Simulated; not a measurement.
## MoSeS monolayer, Janus: optical mode 5 E to A' single part against strain, fitted and tested on a withheld row

System: MoSeS monolayer, Janus, 1 Mo, 1 S and 1 Se in the cell. From the study “MoSeS monolayer, Janus under uniaxial strain along a, the zigzag direction, with the width clamped”.

Method: DFT PBEsol, scalar-relativistic, plane waves, PAW; PAW set soft_1. Settings shared by all rows: cutoff 420 eV. The width is clamped, so the contraction across the strain that a free sheet shows is left out. These are harmonic frequencies at zero temperature: anharmonic shifts, linewidths and thermal expansion are left out. The starting cell was built on a prototype and not taken from a measurement. The PAW files were made for PBE; the program adapts parts of them to the functional of the run, but their partial waves stay those of PBE, an approximation that was not tested in this session. Only the zone centre was solved, so an instability at another wavevector cannot show here. In a sheet the LO-TO splitting vanishes at the zone centre, so no such term is missing here.

Optical modes are counted from below at rest and tracked from member to member by their patterns, and modes that stay within 0.3 cm⁻¹ of each other stand once; the cell is clamped and the atoms are relaxed.

The table, with one value held back:

```
strain (%)  optical mode 5 E to A' single part (cm⁻¹)
        -3                                     356.78
        -2                                     356.28
        -1                                     355.61
         0                                     354.79
         1                                     353.79
         2                                     352.63
         3                                          ?
         4                                     349.78
         5                                     348.09
```

Q: Choose a law, fit it, and give the withheld optical mode 5 E to A' single part (strain = 3 %).

**Law.** A mode that keeps its pattern shifts smoothly with strain, linearly at first; a cubic holds the slope and its change. In symbols, ω = c0 + c1 x + c2 x² + c3 x³, x in %, with optical mode 5 E to A' single part in cm⁻¹.

**Fit.** Least squares on 8 rows gives c0 = 354.786, c1 = -0.91022, c2 = -0.083333 and c3 = -4.9751e-4.

```
strain (%)  computed      fit  computed − fit
        -3    356.78  356.780           0.000
        -2    356.28  356.277           0.003
        -1    355.61  355.613          -0.003
         0    354.79  354.786           0.004
         1    353.79  353.792          -0.002
         2    352.63  352.628           0.002
         4    349.78  349.780           0.000
         5    348.09  348.089           0.001
```

At zero strain the mode shifts by -0.91 cm⁻¹, or -0.257 %, for each percent of strain.

**Prediction.** At strain = 3 % the law predicts 351.292 cm⁻¹. The computed value is 351.30 cm⁻¹, 0.008 above the prediction (under 0.1 % of it). The row lies between fitted rows, so this is an interpolation. The miss is 3.5 times the rms residual of the fit, 0.002.

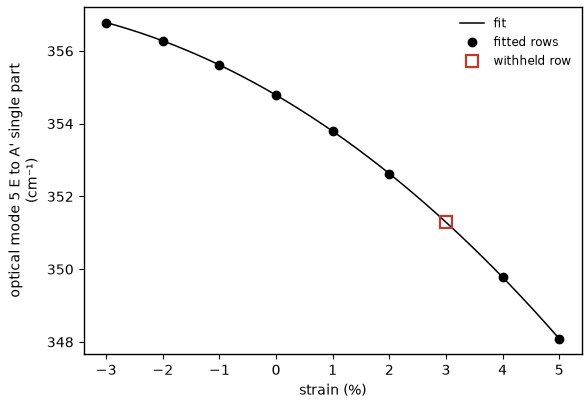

The rows, the fitted law and the withheld row.

Measured cost of this study's runs, whether or not they are used above (PBEsol, MoSeS, 3 atoms, cutoff 420 eV), all on 4 threads of Arm Neoverse V1, shared host:

| run | k-mesh | runs | wall time |
| --- | --- | --- | --- |
| cell relaxation | 9×9×1 | 1 | 19 s |
| cell relaxation | 12×12×1 | 2 | 10 to 17 s each |
| DFPT phonons | 12×12×1 | 9 | 63 s to 1.9 min each |
| relaxation of atoms | 12×12×1 | 8 | 31 to 49 s each |

[Logs are printed without paths, hosts, clocks, repeated set-up lines and the standing remarks that a program may print on its own settings, such as how far it seeks lower states.]

[Hosts, paths, dates, database ids (printed as entryN), source tags and the programs' standing remarks are cut or masked in the printed files.]
